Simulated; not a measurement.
GeH4O2···H2

The calculation's input:

```
crystal:
  periodic: [false, false, false]
  atoms:
    - { symbol: Ge, position_ang: [0.0, 0.0, 0.0] }
    - { symbol: O, position_ang: [0.0, 0.0, 2.12] }
    - { symbol: H, position_ang: [-0.9095, -0.2814, 2.4571] }
    - { symbol: H, position_ang: [1.4616, 0.0, -0.5162] }
    - { symbol: H, position_ang: [-0.73, 1.2648, -0.5162] }
    - { symbol: O, position_ang: [-0.8337, -1.4443, -0.5894] }
    - { symbol: H, position_ang: [-1.2883, -1.91, 0.183] }
    - { symbol: H, position_ang: [0.6884, -1.615, 0.5833] }
    - { symbol: H, position_ang: [0.5338, -1.2523, 1.5265] }
basis:
  gaussian: { orbitals: def2-SVP }
hamiltonian:
  xc: pbe
relax:
  f_tol: 0.15
  max_steps: 25
  restrain:
    - { distance: [0, 7], at: 2.75, k: 30.0 }
    - { distance: [8, 1], at: 2.21, k: 30.0 }
    - { distance: [0, 1], at: 1.77, k: 30.0 }
    - { distance: [8, 7], at: 0.66, k: 30.0 }
output:
  orbitals: {}
```

Run with:

```sh
dft run input.yaml --threads 2 --pin off --max-ram 3072MiB --backend cpu --events-out ev --progress --plain --runs-dir out
```

The fields are those of the run's last geometry, not of the input's.

Not at a stationary point (largest force 2.0 eV/Å).

Computed with RKS PBE/def2-SVP.

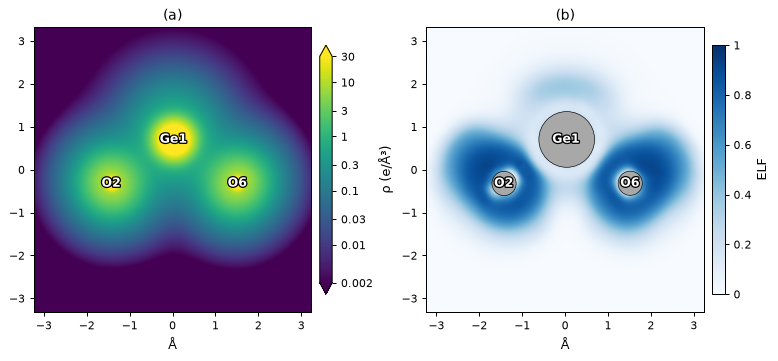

Figure 1. (a) electron density; (b) electron localisation function on the plane of atoms O2, Ge1 and O6. Grey discs cover the atomic cores in the ELF map.

Q: Interpret the plot.

A: The plane passes through Ge and O nuclei. Ge–O (1.79 Å): ρ is about 0.93 e/Å³ halfway; the ELF peaks at about 0.85 in the valence shell of O, 0.7 Å from its nucleus, and is about 0.30 at the midpoint. The ELF also peaks beside O6 and O2, away from the bonds: lone-pair regions.

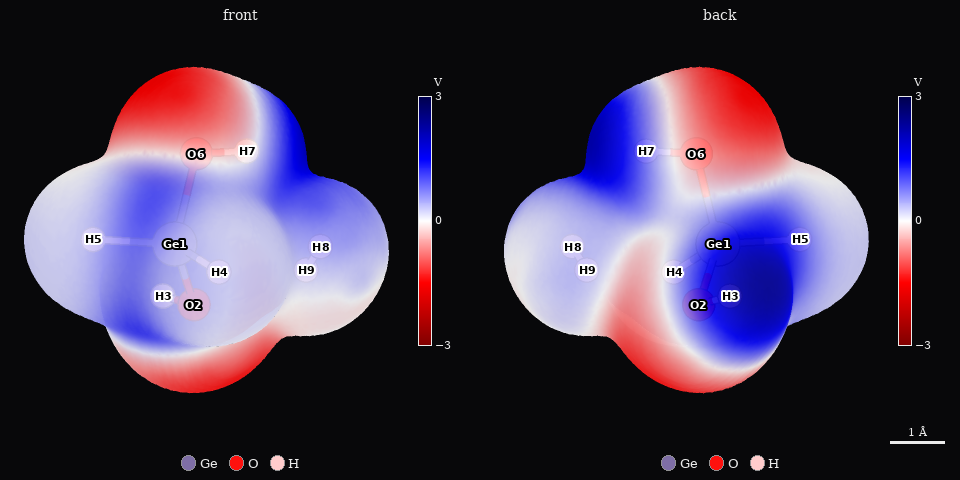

Figure 2. The electrostatic potential painted on the density surface at 0.002 e/bohr³, seen from the front and from behind; red is negative and blue positive.

Q: Where is the surface potential most negative and most positive?

A: The most negative region (about −1.5 V, or −35 kcal/mol for a unit charge) lies over O6, the most positive (about +2.3 V, or +53 kcal/mol for a unit charge) over H3. O6 is a likely acceptor of a hydrogen bond.

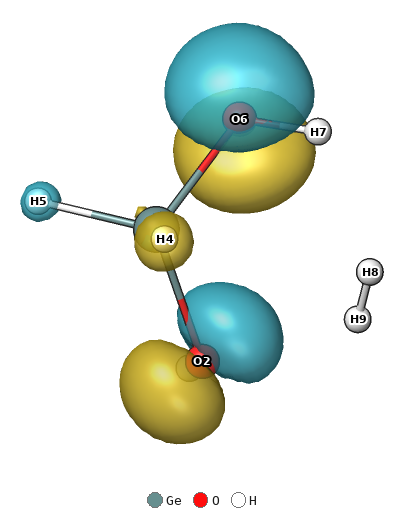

Figure 3. The HOMO at ±0.15 Å⁻³ᐟ² (yellow and cyan are the two phases), seen at a tilt.

Q: Describe this orbital and give its energy.

A: It lies mainly on O6 (about 55 %), O2 (about 25 %) and Ge1 (about 10 %). Its energy is −6.74 eV.

Time and hardware: the PBE/def2-SVP relaxation behind this (9 atoms in its input) took 15 s (wall time) on 2 threads of Arm Neoverse V2, with a peak memory of 0.12 GiB. The host was shared, and the program was a development build.
